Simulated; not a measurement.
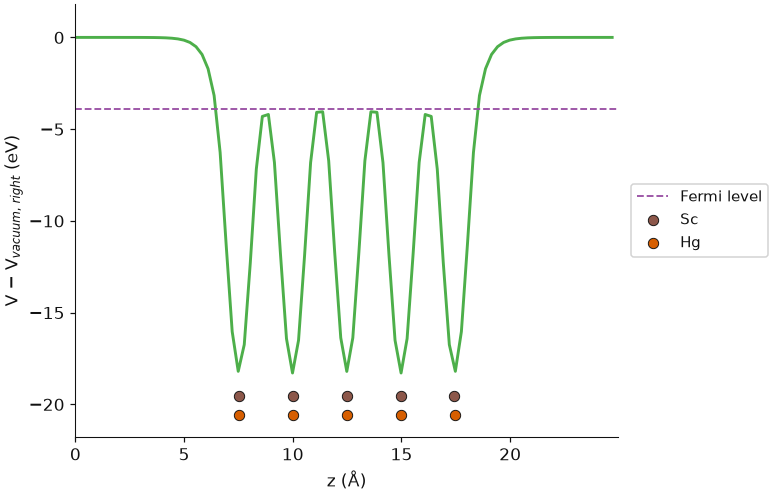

Plane-averaged electrostatic potential energy of an electron across the slab; circles at the bottom mark the heights of the atoms.

System: a (110) slab cut from ScHg (Pm-3m), ended by ScHg planes, 10 atoms in the cell.

```
Sc Hg
1.0
     3.52451    0.00000    0.00000
     0.00000    4.98441    0.00000
     0.00000    0.00000   24.96883
Sc Hg
5 5
Direct
  0.00000 0.50000 0.30157
  0.00000 0.00000 0.40020
  0.00000 0.50000 0.50000
  0.00000 0.00000 0.59980
  0.00000 0.50000 0.69843
  0.50000 0.00000 0.30060
  0.50000 0.50000 0.40012
  0.50000 0.00000 0.50000
  0.50000 0.50000 0.59988
  0.50000 0.00000 0.69940
```

DFT PBE, spin-orbit coupling, plane waves, PAW, 10×7×1 k mesh, 420 eV cutoff, Gaussian smearing of 0.1 eV.

### Read off the work function of each face.

The work function is 3.89 eV, the same on both faces. The two vacuum levels agree, so the slab has no net dipole along its normal.

### How thick are slab and vacuum?

The outermost atoms are 10.0 Å apart, which leaves 15.0 Å of vacuum in a cell 25.0 Å high.

Timing: the PBE single point with spin-orbit coupling behind this (10 atoms in its input) took 15 min of wall time on 4 threads of Arm Neoverse V2, with a peak memory of 8 GiB. The host was shared with other jobs. The program was a development build.
